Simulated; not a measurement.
```xyz
5
Lattice="4.8905 0.0000 0.0000 0.0000 4.8905 0.0000 0.0000 0.0000 4.8905" Properties=species:S:1:pos:R:3 pbc="T T T"
Ti    2.4453    2.4453    2.4453
Ge    2.4453    0.0000    0.0000
Ge    0.0000    2.4453    0.0000
Ge    0.0000    0.0000    2.4453
Ge    0.0000    0.0000    0.0000
```

Space group Pm-3m; a structure generated by program, which may or may not match a known phase; spin-polarised.

Theory: DFT PBE, scalar-relativistic, plane waves, PAW.

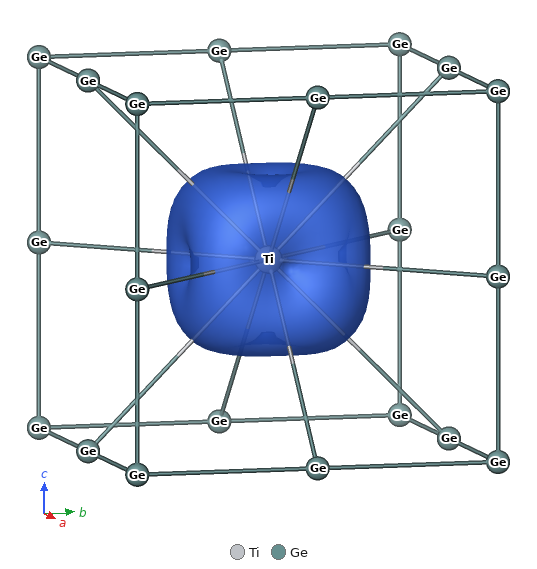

TiGe₄. Isosurfaces of the magnetisation density (up minus down) at +0.03 (blue) and −0.03 e/Å³ (red), seen slightly off an axis. Sticks mark near contacts.

The density is the valence pseudo-density of a PAW calculation; it isn't the true density close to the nuclei.

**Describe the spin distribution.**

The largest spin moments sit on Ti: +1.7 μB in one cell of 5 atoms: parallel main moments, as the calculation's own cell holds one site of this kind. The cell of the calculation (5 atoms) carries 2.0 μB of net spin moment. Only one sign reaches the isovalue.

The PBE cell relaxation behind this (5 atoms in its input) took 4.1 min of wall time on one thread of Intel Xeon at 2.5 GHz (Skylake/Cascade Lake), with a peak memory of 0.61 GiB. The host was shared, and the program was a development build.
